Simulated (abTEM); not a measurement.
# Simulated microscope pictures of TlSe along [001]

TlSe in the cubic space group Pm3̄m; a = 3.769 Å. Multislice simulation (abTEM) with 200 keV electrons focused to a probe of 21 mrad half-angle, through 45 Å of crystal along [001], with the atoms at rest. The potential is that of free atoms plus the change by bonding from a density by PBE in GPAW (a 450 eV cutoff and 5 × 5 × 5 k-points). The annular bright-field detector collects from 10 to 21 mrad. Symbols in the lower left quarter mark the atom columns.

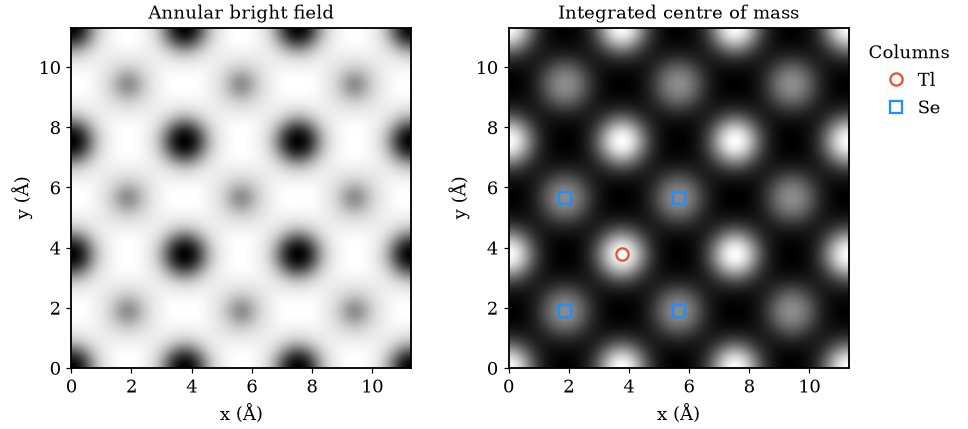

In the annular bright field atoms are dark: the Tl column lies about 70 % under the open gap and Se about 31 %. The integrated centre-of-mass signal is built from the deflection of the beam and is bright on the atoms; here the Tl column is the brightest and Se the faintest of the columns.

Whether TlSe takes this structure at room conditions isn't tested here.

Run time: 10 s on 1 thread of Arm Neoverse V1, shared host (abTEM, STEM image, TlSe).
